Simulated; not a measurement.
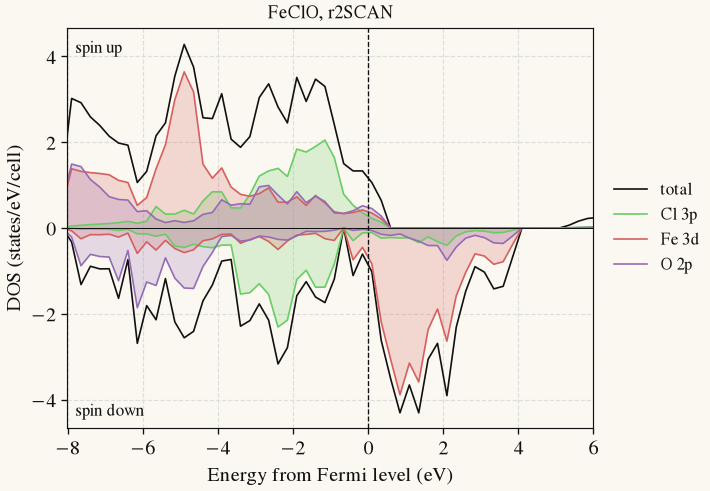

Density of states of FeClO, space group P1 (No. 1), 6 atoms in the cell, a distorted cell. DFT with r2SCAN, PAW plane waves, spin-polarised, 5×3×6 k mesh, 500 eV cutoff, Fermi-Dirac smearing of 0.1 eV. Energies are counted from the Fermi level. The partial curves are projected on Löwdin-orthogonalised atomic shells. Spin-down states are drawn negative.

It is a metal. The density of states at the Fermi level is about 2 per eV and cell (mean within 0.25 eV), or 0.33 per atom. By projected weight, the states within 0.3 eV of the Fermi level are Fe 3d (50 %), O 2p (25 %) and Cl 3p (20 %). At the Fermi level spin up gives about 1.2 and spin down about 0.81 states per eV, a polarisation (up − down)/(up + down) of about 0.2. The two spin channels differ: the cell has a net moment of 9.0 μB, with spin up in the majority.

The cell is at 11 GPa in this functional.

Run time: the run behind this (6 atoms in its input) needed 2.3 min of wall time on one thread (processor not recorded). The program was a development build.
